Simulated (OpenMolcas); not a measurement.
# Single-point calculation, with input and output: C₂H₄GaN (part 1 of 2)

System: C₂H₄GaN, SMILES N=C=[CH][GaH2].
Method: CASPT2/STO-3G (OpenMolcas 26.06).

The geometry comes from this level: PBE0-D4/def2-TZVP.

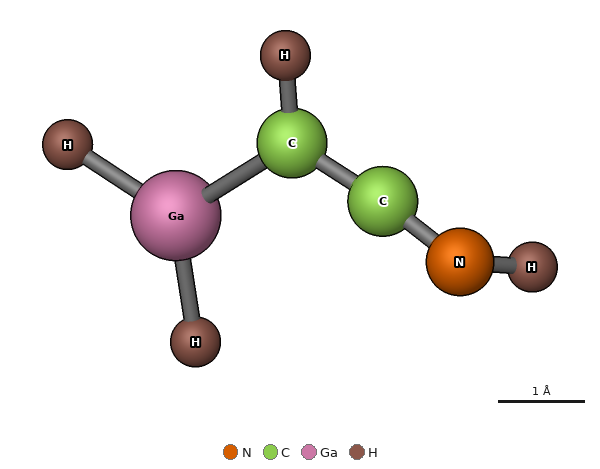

Figure 1. The structure as given in the input (ball-and-stick view, seen at a tilt). Sticks mark near contacts. Bond lengths as drawn: C–C 1.31 Å, C–Ga 1.93 Å, C–H 1.08 Å, C–N 1.21 Å, Ga–H 1.56 Å and H–N 1.01 Å.

**Summary**

| quantity | value |
| --- | --- |
| outcome | converged |
| total energy | −2031.763521 hartree |
| CASSCF energy | −2031.705785 hartree |
| basis functions | 37 |
| hardware | 1 thread of AMD EPYC (Zen 3), 176 GiB of memory available, shared host |
| wall time | 2.7 s |
| peak memory | 0.083 GiB |

**Notes**

Settings chosen away from the usual ones: pconv set to 0.0001 (from default).

**Input file**
```
* C2H4GaN CASPT2

&gateway
 coord
 8
 angstrom
 N        0.336900       2.061700      -0.854600
 C        0.365600       1.114900      -0.096000
 C        0.472300       0.025700       0.622800
 Ga      -0.381300      -1.593600       0.007200
 H       -0.411400       2.740600      -0.770200
 H        1.040500       0.073900       1.545200
 H       -0.231900      -2.886400       0.876300
 H       -1.190600      -1.536800      -1.330700
 basis=STO-3G
 group=NoSym
 ricd

&seward

&rasscf
 fileorb=$CurrDir/step2.RasOrb
 spin=1
 nactel=4 0 0
 inactive=25
 ras2=4
 orblisting=NoCore
 orbappear=Compact

&caspt2
 ipea=0.25
 imaginary=0.1
 convergence=0.0001
```

Run as:
```bash
export MOLCAS_MEM=1860
pymolcas step10.input > step10.log
```

**The program's output**
```
--- Start Module: gateway ---

                                              &GATEWAY

                       available to each process: 1.9 GB of memory, 1 thread

++    Symmetry information:
      ---------------------

                    Character Table for C1

                             E
                    a        1  x, y, xy, Rz, z, xz, Ry, yz, Rx, I
--

++    Basis set information:
      ----------------------

      Basis set label: N.STO-3G.........

      Electronic valence basis set:
      ------------------
      Associated Effective Charge   7.000000 au
      Associated Actual Charge      7.000000 au
      Nuclear Model: Point charge

      Shell  nPrim  nBasis  Cartesian Spherical Contaminant
         s       6       2        X
         p       3       1        X

      Basis set label: C.STO-3G.........

      Electronic valence basis set:
      ------------------
      Associated Effective Charge   6.000000 au
      Associated Actual Charge      6.000000 au
      Nuclear Model: Point charge

      Shell  nPrim  nBasis  Cartesian Spherical Contaminant
         s       6       2        X
         p       3       1        X

      Basis set label: GA.STO-3G.........

      Electronic valence basis set:
      ------------------
      Associated Effective Charge  31.000000 au
      Associated Actual Charge     31.000000 au
      Nuclear Model: Point charge

      Shell  nPrim  nBasis  Cartesian Spherical Contaminant
         s      12       4        X
         p       9       3        X
         d       3       1                 X

      Basis set label: H.STO-3G.........

      Electronic valence basis set:
      ------------------
      Associated Effective Charge   1.000000 au
      Associated Actual Charge      1.000000 au
      Nuclear Model: Point charge

      Shell  nPrim  nBasis  Cartesian Spherical Contaminant
         s       3       1        X
--

++    Molecular structure info:
      -------------------------

                    ************************************************
                    **** Cartesian Coordinates / bohr, angstrom ****
                    ************************************************

     Center  Label                x              y              z                     x              y              z
        1      N1               0.636649       3.896048      -1.614960              0.336900       2.061700      -0.854600
        2      C2               0.690884       2.106856      -0.181414              0.365600       1.114900      -0.096000
        3      C3               0.892518       0.048566       1.176921              0.472300       0.025700       0.622800
        4      GA4             -0.720553      -3.011468       0.013606             -0.381300      -1.593600       0.007200
        5      H5              -0.777433       5.178983      -1.455467             -0.411400       2.740600      -0.770200
        6      H6               1.966260       0.139651       2.920005              1.040500       0.073900       1.545200
        7      H7              -0.438227      -5.454505       1.655967             -0.231900      -2.886400       0.876300
        8      H8              -2.249908      -2.904131      -2.514659             -1.190600      -1.536800      -1.330700

                    ***************************************
                    *    InterNuclear Distances / bohr    *
                    ***************************************

               1 N1            2 C2            3 C3            4 GA4           5 H5            6 H6
    1 N1       0.000000
    2 C2       2.293296        0.000000
    3 C3       4.760587        2.474326        0.000000
    4 GA4      7.225510        5.312948        3.649535        0.000000
    5 H5       1.915982        3.635538        6.003281        8.321352        0.000000
    6 H6       6.036911        3.887837        2.049283        5.059216        7.215780        0.000000
    7 H7       9.964295        7.862890        5.681915        2.957278       11.084546        6.218837
    8 H8       7.442050        6.261172        5.676356        2.956784        8.284130        7.521718

               7 H7            8 H8
    7 H7       0.000000
    8 H8       5.213513        0.000000

                    *******************************************
                    *    InterNuclear Distances / angstrom    *
                    *******************************************

               1 N1            2 C2            3 C3            4 GA4           5 H5            6 H6
    1 N1       0.000000
    2 C2       1.213560        0.000000
    3 C3       2.519194        1.309357        0.000000
    4 GA4      3.823575        2.811491        1.931251        0.000000
    5 H5       1.013894        1.923844        3.176800        4.403470        0.000000
    6 H6       3.194596        2.057355        1.084434        2.677222        3.818426        0.000000
    7 H7       5.272878        4.160862        3.006740        1.564924        5.865689        3.290867
    8 H8       3.938163        3.313270        3.003798        1.564663        4.383773        3.980322

               7 H7            8 H8
    7 H7       0.000000
    8 H8       2.758872        0.000000

                    **************************************
                    *    Valence Bond Angles / degree    *
                    **************************************
                          Atom centers                 Phi
                      2 C2       1 N1       5 H5       119.20
                      1 N1       2 C2       3 C3       173.77
                      2 C2       3 C3       6 H6       118.21
                      7 H7       4 GA4      8 H8       123.66

           ***************************************************************
           *              Valence Dihedral Angles / degree               *
           ***************************************************************
                    Atom centers                       Phi1     Phi2     Theta
           3 C3       2 C2       1 N1       5 H5        173.77   119.20   155.95
           1 N1       2 C2       3 C3       6 H6        173.77   118.21   114.42
--

            Nuclear Potential Energy            206.75908595 au

--- Stop Module: gateway /rc=_RC_ALL_IS_WELL_ ---

--- Start Module: seward ---

                                              &SEWARD

                       available to each process: 1.9 GB of memory, 1 thread

               SEWARD will generate:
                  Multipole Moment integrals up to order  2
                  Kinetic Energy integrals
                  Nuclear Attraction integrals (point charge)
                  One-Electron Hamiltonian integrals
                  Velocity integrals
                  Orbital angular momentum around ( -0.2096  -1.1735  -0.0822 )
                  Velocity quadrupole around ( -0.2096  -1.1735  -0.0822 )
                  RI decomposed two-electron repulsion integrals stored Cholesky style
                   - acCD auxiliary basis
                   - CD Threshold:   1.00E-04

                   Integrals are discarded if absolute value <: 1.00E-14
                   Integral cutoff threshold is set to       <: 1.00E-16

            Nuclear Potential Energy            206.75908595 au

      Basis set specifications :
      Symmetry species         a
      Basis functions           37

--- Stop Module: seward /rc=_RC_ALL_IS_WELL_ ---

--- Start Module: rasscf ---

                                              &RASSCF

                       available to each process: 1.9 GB of memory, 1 thread

      Header of the ONEINT file:
      --------------------------

      OrdInt status: non-squared

      Cartesian coordinates in angstrom:
      -----------------------------------------------------
      No.  Label        X            Y            Z
      -----------------------------------------------------
       1   N1         0.33690000   2.06170000  -0.85460000
       2   C2         0.36560000   1.11490000  -0.09600000
       3   C3         0.47230000   0.02570000   0.62280000
       4   GA4       -0.38130000  -1.59360000   0.00720000
       5   H5        -0.41140000   2.74060000  -0.77020000
       6   H6         1.04050000   0.07390000   1.54520000
       7   H7        -0.23190000  -2.88640000   0.87630000
       8   H8        -1.19060000  -1.53680000  -1.33070000
      -----------------------------------------------------
      Nuclear repulsion energy =  206.75908595

++    Wave function specifications:
      -----------------------------

      Number of closed shell electrons          50
      Number of electrons in active shells       4
      Max number of holes in RAS1 space          0
      Max nr of electrons in RAS3 space          0
      Number of inactive orbitals               25
      Number of active orbitals                  4
      Number of secondary orbitals               8
      Spin quantum number                      0.0
      State symmetry                             1
--

++    Orbital specifications:
      -----------------------

      Symmetry species                           1
                                                 a
      Frozen orbitals                            0
      Inactive orbitals                         25
      Active orbitals                            4
      RAS1 orbitals                              0
      RAS2 orbitals                              4
      RAS3 orbitals                              0
      Secondary orbitals                         8
      Deleted orbitals                           0
      Number of basis functions                 37
--

++    CI expansion specifications:
      ----------------------------

      Number of CSFs                            20
      Number of spin combinations               21
      Number of determinants                    36
      Number of root(s) required                 1
      Root chosen for geometry opt.              1
      CI root used                               1

      highest root included in the CI            1
      max. size of the explicit Hamiltonian     20
--

++    Optimization specifications:
      ----------------------------

      RASSCF algorithm: LK RI/DF
      Maximum number of macro iterations       200
      Maximum number of SX iterations          100
      Threshold for RASSCF energy            1.000E-08
      Threshold for max MO rotation          1.000E-01
      Threshold for max BLB element          1.000E-04
      Level shift parameter                  5.000E-01
      Make Quasi-Newton update
--

      The MO-coefficients are taken from the file:
      step2.RasOrb
      Title: RASSCF average (pseudo-natural) orbitals

      Total molecular charge    0.00

      ************************************************************************************************************************
      *                                            Wave function control section                                             *
      ************************************************************************************************************************

                                         RASSCF iterations: Energy and convergence statistics
                                         ----------------------------------------------------

          iter iter root      energy       change     param      element    value   shift minimum  type update hh:mm:ss
 Nr of preliminary CI iterations:   1
      Total energies have been shifted. Add                -2000.00 au
        1   1    4    1   -31.70578493    0.00E+00   5.82E-05   25  30 1  2.36E-05   0.06   0.00    SX    NO    0:00:00
        2   1    4    1   -31.70578491    1.74E-08* -4.55E-05   25  30 1  2.27E-05   0.06   0.00    SX    NO    0:00:00
        3   1    4    1   -31.70578491   -2.17E-09  -3.58E-05   25  30 1  2.18E-05   0.06   0.00    SX    NO    0:00:00
        4   1    4    1   -31.70578491   -1.68E-09  -2.83E-05   25  30 1  2.10E-05   0.06   0.00    SX    NO    0:00:00
      Convergence after  4 iterations
        5   1    4    1   -31.70578492   -1.43E-09  -2.83E-05   25  30 1  2.03E-05   0.06   0.00    SX    NO    0:00:00

      ************************************************************************************************************************
                                                      Wave function printout:
                       occupation of active orbitals, and spin coupling of open shells (u,d: Spin up or down)
      ************************************************************************************************************************

      Note: transformation to natural orbitals
      has been made, which may change the order of the CSFs.

      printout of CI-coefficients larger than  0.05 for root  1
      energy=   -2031.705785
      conf/sym  1111     Coeff  Weight
             1  2200  -0.95974 0.92110
             8  2002   0.19309 0.03729
            12  0220   0.19106 0.03650

      Natural orbitals and occupation numbers for root  1
      sym 1:   1.920206   1.918697   0.079756   0.081341

      ************************************************************************************************************************
      *                                                    Final results                                                     *
      ************************************************************************************************************************

++    Final optimization conditions:
      ------------------------------
```
